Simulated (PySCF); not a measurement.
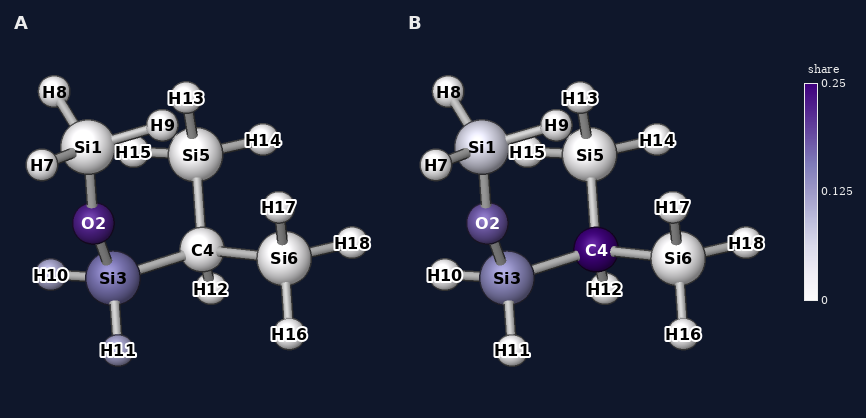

Each panel colours the atoms by their Löwdin share in one orbital (up to four of the largest shares; other atoms are shown as zero). The geometry was computed by an optimisation with GFN2-xTB. No frequency run is at hand to confirm it as a minimum. Computed with ωB97X-D/def2-SVPD (PySCF 2.14.0).

### The panels show the HOMO−1, HOMO, in some order. Which is which?

A: HOMO−1, −10.33 eV; O2 0.22, Si3 0.16, H11 0.12, H10 0.11
B: HOMO, −10.17 eV; C4 0.25, O2 0.18, Si3 0.14, Si1 0.06

The geometry is semi-empirical. Around Si such bond lengths and angles can be off by a tenth of an ångström or more and by several degrees, and values that hang on the shape move with them.

Time and hardware: the TDDFT wB97X-D/def2-SVPD run behind this (18 atoms in its input) needed 68 s of wall time on one thread of Arm Neoverse V1, with a peak memory of 1.1 GiB. The host was shared with other jobs, which can slow a run.
